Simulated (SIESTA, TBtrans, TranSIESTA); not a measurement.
# 3 layers of graphene between Ni(111) leads, 2.1 Å off each face: electron transport, part 2 of 4

How much does the conductance of 3 layers of graphene between Ni(111) leads, 2.1 Å off each face change when one lead's moments are turned? The current runs along the third cell vector; the first and last atoms are layers of the leads.

SIESTA 5.4.2, TranSIESTA 5.4.2 and TBtrans 5.4.2; LDA, numerical atomic orbitals (SZP), PseudoDojo norm-conserving files converted to PSML; Green functions with half-infinite leads (the session's first sound run).

So far. Step 2 (One principal layer of the lead): SIESTA lists orbital radii in bohr. The longest on the lead's atoms, 6.13 bohr, is 3.24 Å, so two such orbitals overlap up to 6.49 Å; the nearest atoms of layers two apart are 14.30 Å apart. The projectors of the pseudopotentials let the Hamiltonian reach a little farther than the overlap.

### 3. The junction at zero bias, case parallel

This step: LDA, numerical atomic orbitals (SZP), PseudoDojo norm-conserving files converted to PSML; open system by non-equilibrium Green functions (TranSIESTA 5.4.2).

The scattering region is made self-consistent with the leads attached; the density comes from a contour in the complex plane, and the charge is free to flow in or out.

DEV.fdf

```
SystemLabel DEV
NumberOfAtoms 25
NumberOfSpecies 2
%block ChemicalSpeciesLabel
  1 28 Ni
  2 6 C
%endblock ChemicalSpeciesLabel
LatticeConstant 1.0 Ang
%block LatticeVectors
  2.489016 0.000000 0.000000
  1.244508 2.155551 0.000000
  0.000000 0.000000 47.440913
%endblock LatticeVectors
AtomicCoordinatesFormat Ang
%block AtomicCoordinatesAndAtomicSpecies
  0.000000 0.000000 1.016136 1
  1.244508 0.718517 3.048409 1
  2.489016 1.437034 5.080682 1
  0.000000 0.000000 7.112955 1
  1.244508 0.718517 9.145228 1
  2.489016 1.437034 11.177501 1
  0.000000 0.000000 13.209774 1
  1.244508 0.718517 15.242047 1
  2.489016 1.437034 17.274320 1
  2.489016 1.437034 19.374320 2
  0.000000 0.000000 19.374320 2
  1.244508 0.718517 22.704320 2
  2.489016 1.437034 22.704320 2
  2.489016 1.437034 26.034320 2
  0.000000 0.000000 26.034320 2
  2.489016 1.437034 28.134320 1
  0.000000 0.000000 30.166593 1
  1.244508 0.718517 32.198866 1
  2.489016 1.437034 34.231139 1
  0.000000 0.000000 36.263412 1
  1.244508 0.718517 38.295685 1
  2.489016 1.437034 40.327958 1
  0.000000 0.000000 42.360231 1
  1.244508 0.718517 44.392504 1
  2.489016 1.437034 46.424777 1
%endblock AtomicCoordinatesAndAtomicSpecies
%block DM.InitSpin
  1 0.70
  2 0.70
  3 0.70
  4 0.70
  5 0.70
  6 0.70
  7 0.70
  8 0.70
  9 0.70
  16 0.70
  17 0.70
  18 0.70
  19 0.70
  20 0.70
  21 0.70
  22 0.70
  23 0.70
  24 0.70
  25 0.70
%endblock DM.InitSpin
XC.Functional LDA
XC.Authors PW92
PAO.BasisSize SZP
PAO.EnergyShift 0.01 Ry
PAO.SplitNorm 0.15
Mesh.Cutoff 300 Ry
ElectronicTemperature 300 K
Spin polarized
MaxSCFIterations 200
SCF.MustConverge true
SCF.DM.Tolerance 0.002
SCF.H.Tolerance 0.03 eV
TS.SCF.DM.Tolerance 0.0001
TS.SCF.H.Tolerance 2.205e-04 Ry
SCF.Mixer.Method Pulay
SCF.Mixer.Weight 0.05
SCF.Mixer.History 10
WriteMullikenPop 1
%block kgrid.MonkhorstPack
  10 0 0 0.0
  0 10 0 0.0
  0 0 2 0.0
%endblock kgrid.MonkhorstPack
%block TS.Elecs
  Left
  Right
%endblock TS.Elecs
%block TS.Elec.Left
  HS ELEC.TSHS
  DM-init bulk
  chemical-potential Left
  semi-inf-direction -A3
  electrode-position 1
  bulk true
  Eta 0.0001 eV
  Out-of-core true
  tbt.Out-of-core false
%endblock TS.Elec.Left
%block TS.Elec.Right
  HS ELEC.TSHS
  DM-init bulk
  chemical-potential Right
  semi-inf-direction +A3
  electrode-position end -1
  bulk true
  Eta 0.0001 eV
  Out-of-core true
  tbt.Out-of-core false
%endblock TS.Elec.Right
%block TS.ChemPots
  Left
  Right
%endblock TS.ChemPots
%block TS.ChemPot.Left
  mu V/2
  contour.eq
    begin
      C-Left
      T-Left
    end
%endblock TS.ChemPot.Left
%block TS.Contour.C-Left
  part circle
  from -130.0 eV + V/2 to -10 kT + V/2
  points 40
  method g-legendre
%endblock TS.Contour.C-Left
%block TS.Contour.T-Left
  part tail
  from prev to inf
  points 10
  method g-fermi
%endblock TS.Contour.T-Left
%block TS.ChemPot.Right
  mu -V/2
  contour.eq
    begin
      C-Right
      T-Right
    end
%endblock TS.ChemPot.Right
%block TS.Contour.C-Right
  part circle
  from -130.0 eV - V/2 to -10 kT - V/2
  points 40
  method g-legendre
%endblock TS.Contour.C-Right
%block TS.Contour.T-Right
  part tail
  from prev to inf
  points 10
  method g-fermi
%endblock TS.Contour.T-Right
TS.Elecs.Neglect.Principal true
TS.Contours.Eq.Pole 2.5 eV
%block TS.Contours.nEq
  neq
%endblock TS.Contours.nEq
%block TS.Contour.nEq.neq
  part line
  from -|V|/2 - 5 kT to |V|/2 + 5 kT
  delta 0.02 eV
  method mid-rule
%endblock TS.Contour.nEq.neq
Diag.ParallelOverK true
SaveElectrostaticPotential true
DM.UseSaveDM true
SolutionMethod transiesta
TS.Voltage 0 eV
TS.SCF.dQ.Converge false
TS.Contours.nEq.Eta 0.005 eV
```

On the command line:

```
$ OMP_NUM_THREADS=1 mpirun -n 4 siesta DEV.fdf > parallel.scf0.out
```

What it wrote:

```text
[set-up: chosen lines alone; mixer, timer, moment and ruler lines and repeats of a warning are left out throughout]
                           *  WELCOME TO SIESTA  *
reinit: Reading from file DEV.fdf
reinit: System Label: DEV
Semicore shell(s) with  8 electrons included in the valence for Ni
# WARNING: This information might be incomplete!
siesta: System type = bulk
initatomlists: Number of atoms, orbitals, and projectors:     25   301   390
redata: Spin configuration                          = collinear
redata: Mesh Cutoff                                 =   300.0000 Ry
redata: Max. number of SCF Iter                     =      200
Total number of electrons:   366.000000
siesta: k-grid: Number of k-points = 116
Electrode: Left has very few k-points in the semi-infinite direction, at least 20 is recommended.
ts: Voltage                                         =    0.0000 Volts
ts: Electronic temperature                          =  300.000000 K
ts: Solution method                                 =    BTD
ts:           >> Electrodes <<
ts: >> Left
ts:   Semi-infinite direction for electrode         = negative wrt. E3
ts:   Chemical shift                                =    0.000000 eV
ts:   Electronic temperature                        =  300.000000 K
ts:   Bulk H, S in electrode region                 =    T
ts: >> Right
ts:   Semi-infinite direction for electrode         = positive wrt. E3
ts:   Chemical shift                                =    0.000000 eV
ts:   Electronic temperature                        =  300.000000 K
ts:   Bulk H, S in electrode region                 =    T
ts:            >> Residual contour <<
ts:    Number of poles                              =   16
ts:          >> Equilibrium contour <<
 Left principal cell is perfect!
 Right principal cell is perfect!
Attempting to read DM, EDM from TSDE file... Failed...
Attempting to read DM from file... Failed...
transiesta: Initialization run using siesta
InitMesh: MESH = 24 x 24 x 500 = 288000
InitMesh: Mesh cutoff (required, used) =   300.000   306.998 Ry
[...]
iscf     Eharris(eV)        E_KS(eV)     FreeEng(eV)     dDmax    Ef(eV) dHmax(eV)
   scf:    1   -85926.954314   -87057.872340   -87057.924528  0.910585 -1.395930567.878458
   scf:    2   351364.899229    53659.587275    53659.555468  1.017798 12.101373**********
   scf:    3   -67717.800071   -85214.401554   -85214.467633  1.038613 -2.367126951.584750
   scf:    4   -71920.131935   -82724.593327   -82724.648205  0.457162 -1.181206918.564025
   scf:    5   -76440.669313   -84167.014598   -84167.071412  0.269659 -1.165471740.555709
   scf:    6   -80206.895477   -85420.339997   -85420.411194  0.388598 -1.403785999.366268
   scf:    7   -87633.128224   -87281.914042   -87281.992720  0.249482 -1.631157420.271921
   scf:    8   -87588.442437   -87552.629031   -87552.696556  0.122481 -1.729141162.223571
   scf:    9   -87599.356386   -87592.103085   -87592.175199  0.064495 -1.904596 81.222756
   scf:   10   -87535.518983   -87583.364684   -87583.435415  0.057206 -2.066301 74.346785
   scf:   11   -87580.237964   -87586.764046   -87586.836669  0.043601 -2.268496107.542401
   scf:   12   -87585.328071   -87612.655415   -87612.730296  0.048592 -2.446885 71.546907
[... 83 further cycles ...]
ts-scf:   13  -104750.589985  -104750.593250  -104750.593250  0.000131 -3.914368  0.147675
ts-q:         D        E1        C1        E2        C2         dQ    Qup-Qdn
ts-q:   149.795   107.795     0.203   107.795     0.204 -0.169E-02  0.130E+02
ts-scf:   14  -104750.597580  -104750.595498  -104750.595498  0.000086 -3.914368  0.165022
ts-q:   149.796   107.795     0.203   107.795     0.204 -0.926E-03  0.130E+02
ts-scf:   15  -104750.604097  -104750.599667  -104750.599667  0.000068 -3.914368  0.079247
ts-q:   149.796   107.795     0.203   107.795     0.204 -0.508E-03  0.130E+02
ts-scf:   16  -104750.606792  -104750.603157  -104750.603157  0.000020 -3.914368  0.051262
ts-q:   149.797   107.795     0.203   107.795     0.204 -0.442E-03  0.130E+02
ts-scf:   17  -104750.605104  -104750.604119  -104750.604119  0.000045 -3.914368  0.043840
ts-q:   149.797   107.795     0.203   107.795     0.204 -0.152E-03  0.130E+02
ts-scf:   18  -104750.604194  -104750.604109  -104750.604109  0.000051 -3.914368  0.016931
ts-q:   149.797   107.795     0.203   107.795     0.204  0.111E-03  0.130E+02
ts-scf:   19  -104750.604484  -104750.604255  -104750.604255  0.000026 -3.914368  0.011323
ts-q:   149.797   107.795     0.203   107.795     0.204 -0.409E-04  0.130E+02
ts-scf:   20  -104750.603358  -104750.603832  -104750.603832  0.000009 -3.914368  0.004775
ts-q:   149.797   107.795     0.203   107.795     0.204 -0.362E-04  0.130E+02
ts-scf:   21  -104750.603259  -104750.603544  -104750.603544  0.000006 -3.914368  0.005494
ts-q:   149.797   107.795     0.203   107.795     0.204 -0.349E-04  0.130E+02
ts-scf:   22  -104750.603113  -104750.603328  -104750.603328  0.000011 -3.914368  0.005007
ts-q:   149.797   107.795     0.203   107.795     0.204 -0.332E-04  0.130E+02
ts-scf:   23  -104750.603197  -104750.603262  -104750.603262  0.000002 -3.914368  0.004899
ts-q:   149.797   107.795     0.203   107.795     0.204 -0.186E-04  0.130E+02
ts-scf:   24  -104750.602514  -104750.602886  -104750.602886  0.000016 -3.914368  0.002561
SCF Convergence by DM+H criterion
max |DM_out - DM_in|         :     0.0000155135
max |H_out - H_in|      (eV) :     0.0025607576
     Q(TS) - Q(dev)          :    -0.0000185714
SCF cycle converged after 24 iterations
[...]
siesta: E_KS(eV) =           -87627.1961
[...]
Max    0.785154    constrained
[...]
Max    0.785154    constrained
[...]
transiesta: Charge distribution, target =    366.00000
Total charge                  [Q]  :    189.51710    176.48288    365.99998
Device                        [D]  :     77.17598     72.62103
Left                          [E1] :    56.01431     51.78102
Left                 / device [C1] :     0.10342      0.09984
Right                         [E2] :    56.01431     51.78102
Right                / device [C2] :     0.10430      0.10008
Other                         [O]  :      0.10477      0.09989
Excess charge                [dQ]  : -1.85714E-05
[...]
siesta: Final energy (eV):
siesta:  Band Struct. =  -13188.014408
siesta:       Kinetic =   41829.362313
siesta:       Hartree =  157852.300133
siesta:         Edftu =       0.000000
siesta:       Eso     =       0.000000
siesta:    Ext. field =       0.000000
siesta:         Exch. =  -10476.858611
siesta:         Corr. =    -846.456217
siesta:     Bulk bias =       0.000000
siesta:   Exch.-corr. =  -11323.314828
siesta:  Ion-electron = -358898.122303
siesta:       Ion-ion =   82912.578573
siesta:       Ekinion =       0.000000
siesta: D3 dispersion =       0.000000
siesta:         Total =  -87627.196112
ts:         E-dN  =       0.000000
ts:     Band Stru =   -5063.036193
ts:       Kinetic =   15827.508900
ts:      Ion-elec = -350019.675664
ts:         Total = -104750.602886
siesta:         Fermi =      -3.914368
siesta: Atomic forces (eV/Ang):
siesta:      1   -0.000000    0.000000    0.000551
siesta:      2    0.000000   -0.000000   -0.003186
siesta:      3    0.000000   -0.000000    0.003095
siesta:      4    0.000000   -0.000000   -0.006581
siesta:      5   -0.000000    0.000000   -0.018673
siesta:      6    0.000000    0.000000    0.041348
siesta:      7   -0.000000    0.000000    0.069126
siesta:      8   -0.000000   -0.000000   -0.044712
siesta:      9    0.000000   -0.000000    0.560945
siesta:     10    0.000000    0.000001   -0.348217
siesta:     11   -0.000000   -0.000001   -0.785154
siesta:     12    0.000000    0.000001    0.000178
siesta:     13   -0.000000   -0.000001   -0.001111
siesta:     14    0.000000    0.000001    0.341033
siesta:     15   -0.000000   -0.000001    0.752599
siesta:     16    0.000000    0.000000   -0.558987
siesta:     17    0.000000   -0.000000    0.054563
siesta:     18    0.000000    0.000000   -0.039443
siesta:     19   -0.000000   -0.000000   -0.006510
siesta:     20    0.000000   -0.000000   -0.040215
siesta:     21   -0.000000   -0.000000    0.006622
siesta:     22   -0.000000    0.000000    0.006540
siesta:     23   -0.000000    0.000000   -0.003109
siesta:     24   -0.000000   -0.000000    0.003172
siesta:     25    0.000000   -0.000000   -0.000565
siesta: ----------------------------------------
siesta:    Tot   -0.000000   -0.000000   -0.016690
[...]
WARNING: BASIS_ENTHALPY and BASIS_HARRIS_ENTHALPY files are deprecated. They will be removed in future releases.
[...]
Mulliken Atomic Populations:
Atom #   charge [q] valence [e]      Sz [e]  Species
     1     0.000007   17.999993    0.706364  Ni
     2    -0.000014   18.000014    0.706360  Ni
     3     0.000007   17.999993    0.706364  Ni
     4     0.000007   17.999993    0.706364  Ni
     5     0.000073   17.999927    0.706360  Ni
     6     0.000623   17.999377    0.705713  Ni
     7    -0.007538   18.007538    0.691204  Ni
     8    -0.058191   18.058191    0.683804  Ni
     9     0.365051   17.634949    0.554063  Ni
    10    -0.157390    4.157390   -0.024878  C
    11    -0.133807    4.133807    0.031313  C
    12    -0.008995    4.008995    0.003868  C
    13    -0.008974    4.008974    0.001302  C
    14    -0.157739    4.157739   -0.025351  C
    15    -0.131974    4.131974    0.025651  C
    16     0.364169   17.635831    0.532942  Ni
    17    -0.058871   18.058871    0.671113  Ni
    18    -0.004456   18.004456    0.709243  Ni
    19    -0.002112   18.002112    0.704581  Ni
    20     0.000130   17.999870    0.706011  Ni
    21     0.000006   17.999994    0.706387  Ni
    22     0.000007   17.999993    0.706364  Ni
    23     0.000007   17.999993    0.706364  Ni
    24    -0.000014   18.000014    0.706360  Ni
    25     0.000007   17.999993    0.706364  Ni
-------------------------------------------
 Total     0.000019               13.034227
[...]
Job completed
Job completed
```

Elapsed: 14 min, on 4 MPI ranks of Arm Neoverse V1, shared host; peak memory 0.93 GiB.

Numbers from this step:

- orbitals: 301
- excess charge of the open region: -1.86e-5 e

Mulliken moment by element, in μB:

```csv
element,atoms,mean,spread (r.m.s.),least,largest
Ni,19,0.685,0.049,0.533,0.709
C,6,0.002,0.022,-0.026,0.032
```

The atoms farthest from the mean of their element:

```csv
atom,"x, y, z (Å)",Mulliken moment (μB)
Ni16,"2.49, 1.44, 28.13",0.533
Ni9,"2.49, 1.44, 17.27",0.555
C11,"0.00, 0.00, 19.37",0.032
C14,"2.49, 1.44, 26.03",-0.026
C10,"2.49, 1.44, 19.37",-0.025
C15,"0.00, 0.00, 26.03",0.026
Ni18,"1.24, 0.72, 32.20",0.709
Ni1,"0.00, 0.00, 1.02",0.706
```

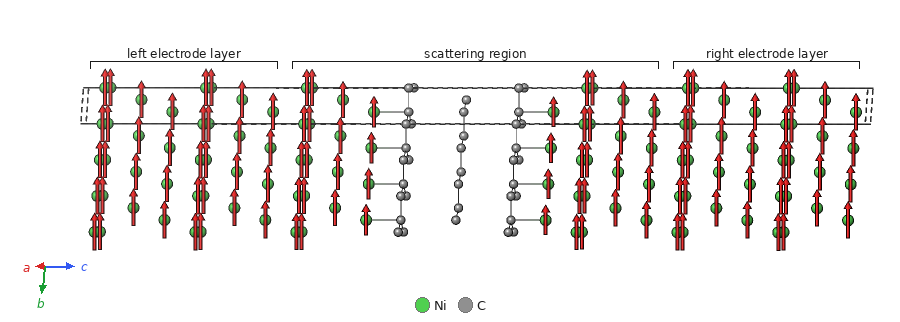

Mulliken moment as arrows, the longest 0.709 μB. Up and down stand for the sign. Arrows give size and sign along the axis of quantisation, drawn up and down the page. Bonds to atoms that aren't drawn are left out. 1×4×1 cells are drawn. Some periodic images of atoms are drawn too.

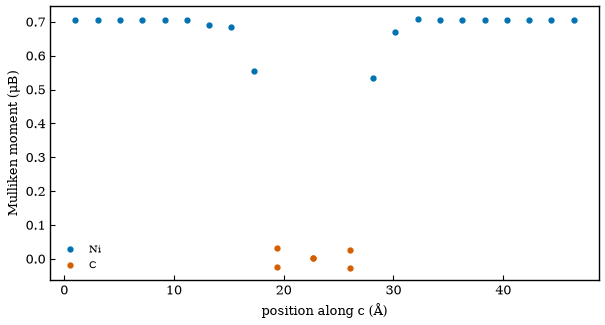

Mulliken moment along the cell.

The potential energy less E_F, planar mean oscillates, so the rows of the table below give means over windows of 2.09 Å about each position, cut where the curve ends. Its first 14 maxima inside the range that stand out by 2 % of the span (Å: eV): 2.1: -0.945, 4.1: -0.874, 6.2: -0.995, 8.1: -0.973, 10.2: -0.871, 12.2: -0.930, 14.2: -0.877, 16.3: -0.963, 18.4: -0.520, 21.1: 5.11, 24.4: 5.10, 27.0: -0.473, 29.1: -0.885, 31.2: -0.908. Its first 14 minima: 0.9: -27.7, 3.0: -28.3, 5.0: -27.9, 7.1: -28.3, 9.2: -27.8, 11.2: -28.3, 13.2: -28.2, 15.2: -27.8, 17.3: -28.5, 19.4: -27.7, 22.7: -27.5, 26.0: -27.6, 28.2: -28.2, 30.1: -27.2.

Electrostatic, planar mean. The potential energy less E_F, planar mean by z; means over each step:

```csv
z (Å),"potential energy less E_F, planar mean (eV)"
1.04,-11.4
3.13,-11.4
5.22,-11.4
7.31,-11.4
9.40,-11.4
11.49,-11.5
13.58,-11.5
15.67,-11.6
17.77,-11.4
19.85,-9.26
21.95,-6.75
24.03,0.879
26.12,-11.1
28.21,-11.5
30.30,-11.4
32.39,-11.4
34.48,-11.4
36.58,-11.4
38.66,-11.5
40.75,-11.5
42.84,-11.6
44.94,-11.7
47.02,-15.4
```

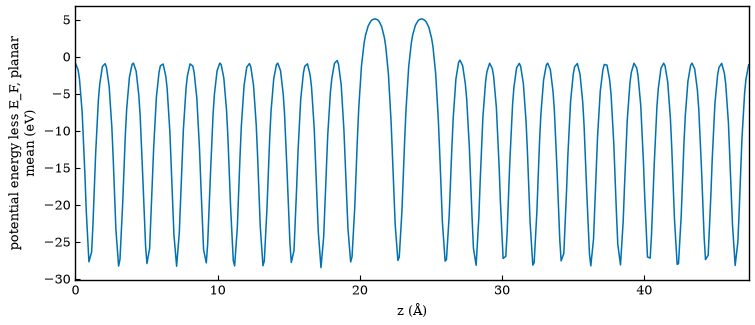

Potential energy less E_F, planar mean against z.

The open region is not held to a fixed charge; it ends 1.9e-5 electron under neutrality, which is small.

(Continued in part 3 of 4.)

[Logs are printed without paths, hosts, clocks, repeated set-up lines and the standing remarks that a program may print on its own settings, such as how far it seeks lower states.]

[Hosts, paths, dates, database ids (printed as entryN), source tags and the programs' standing remarks are cut or masked in the printed files.]

[The hand estimate by Mott's formula is printed only where it lies within 25 % of the full integral.]
